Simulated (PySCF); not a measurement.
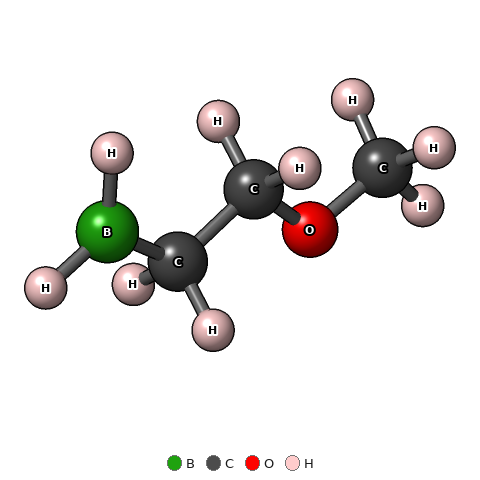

The molecule: C₃H₉BO, SMILES BCCOC.

Simulated rotational absorption lines between 2 and 8 GHz at 2 K: rigid rotor with the equilibrium constants and dipole of one optimised conformer (PBE0-D3(BJ)/def2-SVP, PySCF 2.14.0), commonest isotopes; no centrifugal distortion, hyperfine structure, internal rotation or nuclear-spin weights; lines within 1 MHz of each other are summed. Lines of different type are drawn apart.

> What are the rotational constants, and what kind of rotor is it?

Rotational constants A, B, C = 22.08, 2.192, 2.071 GHz; Ray's κ = −0.99, a near-prolate asymmetric top.

> Assign the strongest lines, as J(Ka,Kc).

```tsv
GHz	upper	lower	type	relative intensity
6.99	2(1,2)	3(0,3)	b	1.00
4.26	1(0,1)	0(0,0)	a	0.59
6.50	6(0,6)	5(1,5)	b	0.56
2.55	3(1,3)	4(0,4)	b	0.14
2.54	6(1,5)	6(1,6)	a	0.00
3.38	7(1,6)	7(1,7)	a	0.00
4.35	8(1,7)	8(1,8)	a	0.00
```

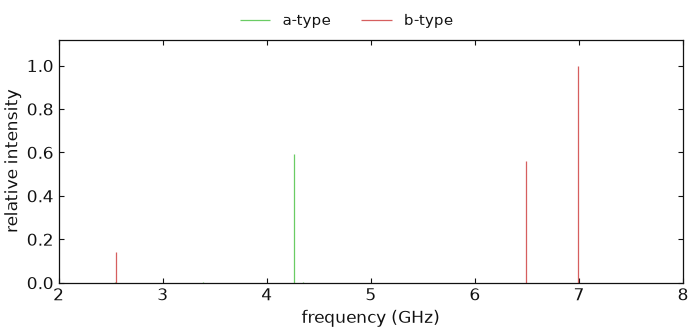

Known limits of this run: coarse grid, loose stop and no frequency check, small forces are noise and the end may be a saddle.

The PBE0-D3(BJ)/def2-SVP geometry optimisation behind this (14 atoms in its input) took 23 s on one thread of Arm Neoverse V2, with a peak memory of 0.52 GiB. The host was shared with other jobs.
